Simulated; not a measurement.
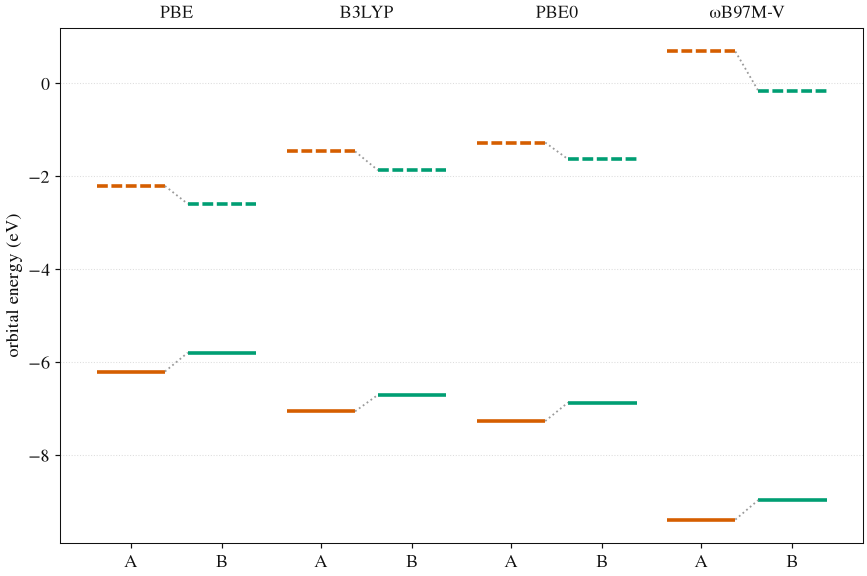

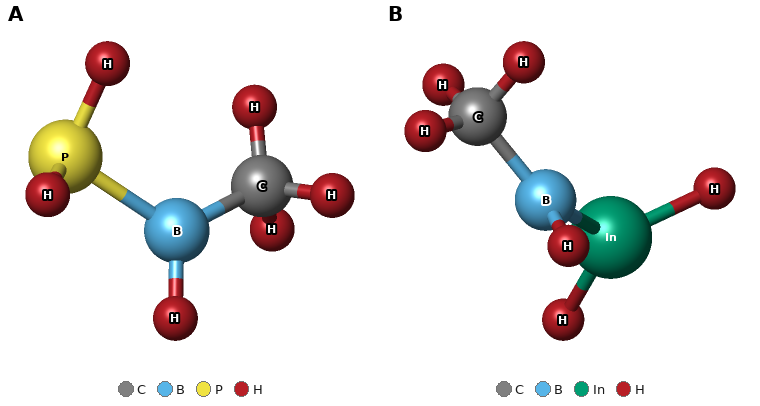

One change: A, CH₆BP (SMILES CBP), becomes B, CH₆BIn (SMILES C[BH][InH2]). PH₂ on B is replaced by InH₂. HOMO (solid) and LUMO (dashed) computed in def2-TZVPP at PBE0-D4/def2-TZVP geometries, both minima by their frequencies, gas phase. Empty levels above zero depend strongly on the basis.

**What does the change do to HOMO and LUMO?**

PBE: the HOMO rises by 0.41 eV, the LUMO falls by 0.39 eV, and the separation goes from 3.99 to 3.20 eV. B3LYP: the HOMO rises by 0.35 eV, the LUMO falls by 0.41 eV, and the separation goes from 5.59 to 4.83 eV. PBE0: the HOMO rises by 0.40 eV, the LUMO falls by 0.36 eV, and the separation goes from 5.99 to 5.24 eV. ωB97M-V: the HOMO rises by 0.42 eV, the LUMO falls by 0.84 eV, and the separation goes from 10.07 to 8.81 eV.

**Do the functionals agree on the effect?**

They agree on the direction for both levels; the HOMO shift lies between 0.35 and 0.42 eV and the LUMO shift between −0.84 and −0.36 eV, while the separations themselves differ by up to 6.1 eV between functionals.

Caveats: core potentials past krypton; spin-orbit coupling is left out, and with In it can shift these values.
